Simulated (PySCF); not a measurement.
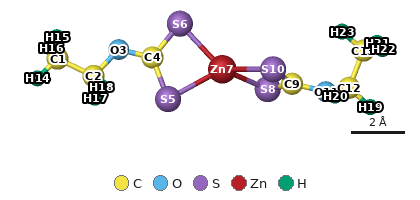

Figure 1. The structure (ball-and-stick view, seen at a tilt; atoms are numbered from 1 in the order of the input). Sticks mark near contacts. Bond lengths as drawn: C–C 1.51 Å, C–H 1.10 Å, C–O 1.31 to 1.43 Å, C–S 1.71 Å and S–Zn 2.36 to 2.40 Å.

NMR shielding calculation of C₆H₁₀O₂S₄Zn

System: C₆H₁₀O₂S₄Zn.
Method: GIAO PBE/pcSseg-1 NMR shielding, non-relativistic, gas phase (PySCF 2.14.0).

The geometry comes from this level: PBE0-D3(BJ)/def2-SVP. Figures and captions count atoms from 1; the log counts them from 0 in places.

**Input**
```
{"job": {"kind": "nmr", "xc": "PBE", "basis": "pcSseg-1", "pop": false}, "charge": 0, "multiplicity": 1}
C     -6.154268     0.415426     0.858741
C     -4.821147    -0.255905     0.664853
O     -3.838530     0.768187     0.479091
C     -2.581165     0.458908     0.287065
S     -2.036660    -1.160538     0.259486
S     -1.512482     1.772098     0.066298
Zn     0.036806    -0.006868    -0.094324
S      1.695094    -0.495117    -1.709841
C      2.651849    -0.612432    -0.301538
S      1.986007    -0.353752     1.254071
O      3.910795    -0.917063    -0.489271
C      4.823971    -1.030045     0.610575
C      5.414091     0.310073     0.977846
H     -6.936831    -0.345742     0.989481
H     -6.144289     1.059901     1.749467
H     -6.412697     1.032872    -0.013505
H     -4.808204    -0.914706    -0.218831
H     -4.528356    -0.865491     1.535360
H      5.592722    -1.726878     0.250185
H      4.295136    -1.489648     1.460623
H      5.913894     0.769103     0.112771
H      6.157274     0.176756     1.778072
H      4.635408     0.993490     1.345354
```

The first line tells a small driver script what to run in PySCF; the rest is the geometry in Å.

**Log**
```
coarse grid: 98864 points
cycle   1  E = -3755.3754617383  dE =  1.327e+00  |g| = 1.628e+00  |ddm| = 4.875e+00
cycle   2  E = -3754.2102395773  dE =  1.165e+00  |g| = 3.583e+00  |ddm| = 2.734e+00
cycle   3  E = -3755.6363531901  dE = -1.426e+00  |g| = 4.439e-01  |ddm| = 2.139e+00
cycle   4  E = -3755.6634677502  dE = -2.711e-02  |g| = 3.225e-01  |ddm| = 6.774e-01
cycle   5  E = -3755.6823581858  dE = -1.889e-02  |g| = 9.195e-02  |ddm| = 3.039e-01
cycle   6  E = -3755.6842474324  dE = -1.889e-03  |g| = 3.488e-02  |ddm| = 1.169e-01
cycle   7  E = -3755.6845531865  dE = -3.058e-04  |g| = 1.227e-02  |ddm| = 3.725e-02
cycle   8  E = -3755.6845713823  dE = -1.820e-05  |g| = 2.767e-03  |ddm| = 8.827e-03
cycle   9  E = -3755.6845731162  dE = -1.734e-06  |g| = 7.132e-04  |ddm| = 3.084e-03
final grid: 203408 points
cycle  10  E = -3755.6847079450  dE =  6.478e-07  |g| = 1.817e-03  |ddm| = 3.511e-03
cycle  11  E = -3755.6847016049  dE =  6.340e-06  |g| = 5.061e-03  |ddm| = 8.009e-03
cycle  12  E = -3755.6847088604  dE = -7.256e-06  |g| = 2.616e-04  |ddm| = 5.921e-03
cycle  13  E = -3755.6847088750  dE = -1.460e-08  |g| = 7.533e-05  |ddm| = 2.824e-04
cycle  14  E = -3755.6847088765  dE = -1.508e-09  |g| = 1.337e-05  |ddm| = 9.760e-05
cycle  15  E = -3755.6847088766  dE = -3.092e-11  |g| = 4.822e-06  |ddm| = 1.792e-05
```

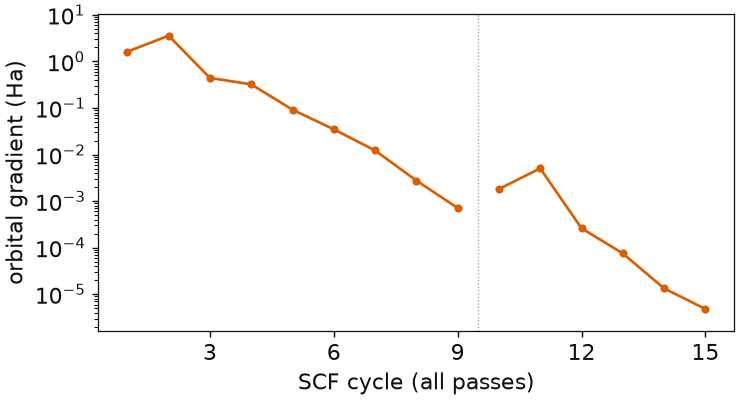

Figure 2. Convergence of the self-consistent field: orbital gradient against the SCF cycle. The dotted line marks the change from a coarse to the final integration grid. The first 9 cycles use a coarse grid, the final grid takes over at cycle 10, and the field converges after 15 cycles in all.

```
converged SCF energy = -3755.6847088766

GIAO shielding tensors (ppm)
atom      isotropic    diamagn.    paramagn.     s11        s22        s33       span
  0 C      164.664     241.764     -77.100    150.433    163.639    179.920     29.488
  1 C      105.106     247.899    -142.793     72.011     91.854    151.454     79.443
  2 O       32.598     397.870    -365.273   -172.453     80.129    190.118    362.571
  3 C      -45.977     268.998    -314.975   -161.478    -48.924     72.471    233.950
  4 S      213.981    1062.688    -848.707    -57.425    197.981    501.388    558.813
  5 S      219.530    1060.587    -841.058    -75.001    106.681    626.908    701.909
  6 Zn    1586.857    2524.959    -938.102   1531.644   1540.889   1688.040    156.396
  7 S      207.399    1060.383    -852.984    -85.328    103.814    603.710    689.038
  8 C      -46.322     269.428    -315.750   -164.371    -47.114     72.519    236.890
  9 S      232.752    1062.696    -829.944    -71.162    219.988    549.431    620.592
 10 O       31.937     397.522    -365.584   -172.898     41.009    227.701    400.599
 11 C      105.083     246.890    -141.807     67.442     89.238    158.569     91.128
 12 C      166.185     245.810     -79.624    147.331    171.023    180.203     32.872
 13 H       30.086      21.220       8.866     26.009     27.540     36.708     10.700
 14 H       29.645      25.916       3.729     25.812     28.030     35.093      9.281
 15 H       29.643      25.749       3.893     25.791     28.029     35.108      9.316
 16 H       27.156      31.906      -4.750     22.390     28.436     30.641      8.251
 17 H       27.136      32.136      -4.999     22.374     28.473     30.562      8.188
 18 H       26.903      25.900       1.003     22.280     26.751     31.679      9.399
 19 H       26.536      31.979      -5.444     22.523     27.572     29.511      6.988
 20 H       29.987      26.305       3.682     26.425     27.786     35.750      9.325
 21 H       30.361      23.109       7.252     26.573     27.069     37.441     10.869
 22 H       29.169      31.330      -2.161     23.692     30.970     32.845      9.153
```

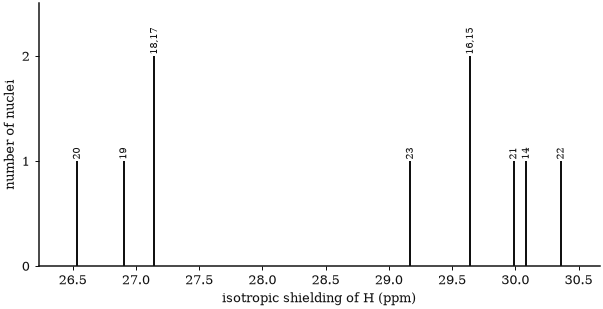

Figure 3. Isotropic shieldings of the hydrogen nuclei in this fixed geometry, labelled by atom number; shielding grows to the right, so chemical shift grows to the left. The least shielded is H20 (26.5 ppm), the most shielded H22 (30.4 ppm).

**Summary**

```tsv
quantity	value
outcome	converged
total energy	−3755.684709 hartree
HOMO	−5.81 eV
LUMO	−2.30 eV
dipole moment	2.09 D
isotropic shielding, C	−46.3 to 166.2 ppm
isotropic shielding, O	31.9 to 32.6 ppm
isotropic shielding, S	207.4 to 232.8 ppm
isotropic shielding, Zn	1586.9 ppm
isotropic shielding, H	26.5 to 30.4 ppm
hardware	8 threads of Intel Xeon (Granite Rapids), 32 GiB of memory available, shared host
wall time	39 s (CPU time 2.7 min)
peak memory	5.5 GiB
```
